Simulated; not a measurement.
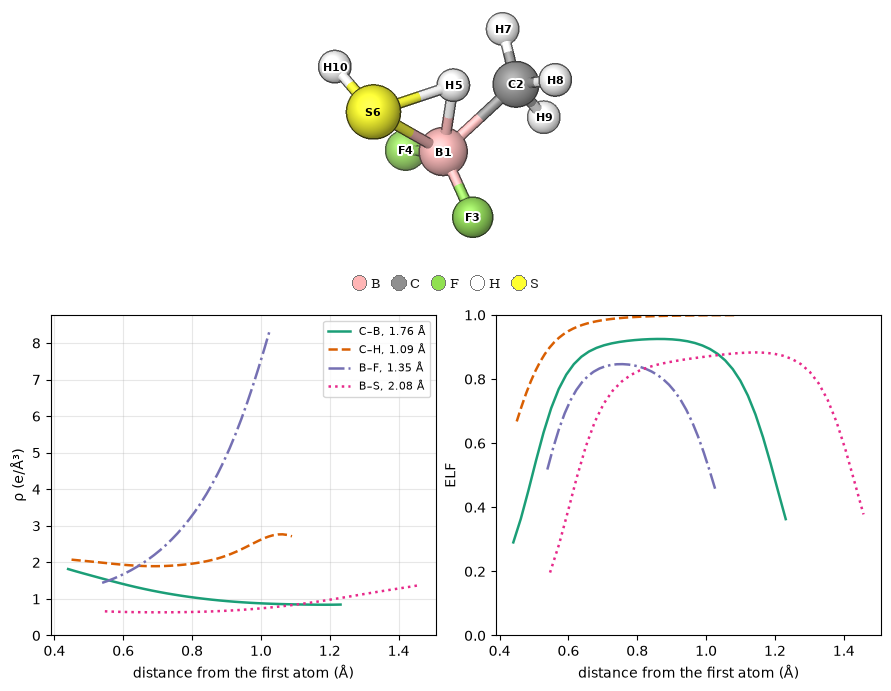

The picture shows: CH5BF2S. Electron density and electron localisation function along straight lines between neighbouring atoms. The curves leave out the atomic cores. The structure is drawn too.

A transition-state structure; geometry: PBE0-D4/def2-TZVP.

Theory: RKS PBE0-D4/def2-TZVPP.

```yaml
atoms:
  - { symbol: B, position_ang: [-0.8003, 0.1915, -0.0282] }
  - { symbol: C, position_ang: [0.7744, 0.0350, -0.7964] }
  - { symbol: F, position_ang: [-1.7190, -0.3877, -0.8242] }
  - { symbol: F, position_ang: [-0.9706, 1.4773, 0.3341] }
  - { symbol: H, position_ang: [0.3340, -0.5866, 0.4002] }
  - { symbol: S, position_ang: [-0.6382, -0.9945, 1.6751] }
  - { symbol: H, position_ang: [1.6230, 0.5290, -0.3229] }
  - { symbol: H, position_ang: [1.0628, -0.9276, -1.2210] }
  - { symbol: H, position_ang: [0.4331, 0.6677, -1.6214] }
  - { symbol: H, position_ang: [-0.0994, -0.0040, 2.4046] }
```

> What can be read from the curves?

C–B (1.76 Å): ρ is about 0.96 e/Å³ halfway, with its minimum of 0.84 e/Å³ about 1.2 Å from C; the ELF peaks at about 0.95 between the atoms, as expected for a covalent bond.
C–H (1.09 Å): ρ is about 2 e/Å³ halfway; the ELF climbs to about 1 towards the hydrogen, as it does in any bond to H; an ordinary covalent bond to hydrogen.
B–F (1.35 Å): ρ is about 2.1 e/Å³ halfway; the ELF peaks at about 0.85 between the atoms (a polar covalent bond).
B–S (2.08 Å): ρ at the midpoint is about 0.78 e/Å³, with its minimum of 0.63 e/Å³ about 0.7 Å from B; the ELF peaks at about 0.90 between the atoms; localised, covalent bonding.

Time and hardware: the PBE0-D4/def2-TZVPP run behind this (10 atoms in its input) took 4.1 s on 4 threads of Arm Neoverse N1. The command was `dft run in.yaml --threads 4 --pin off --events-out ev --progress --plain --max-ram 9574MiB`. The host was shared, and the program was a development build.
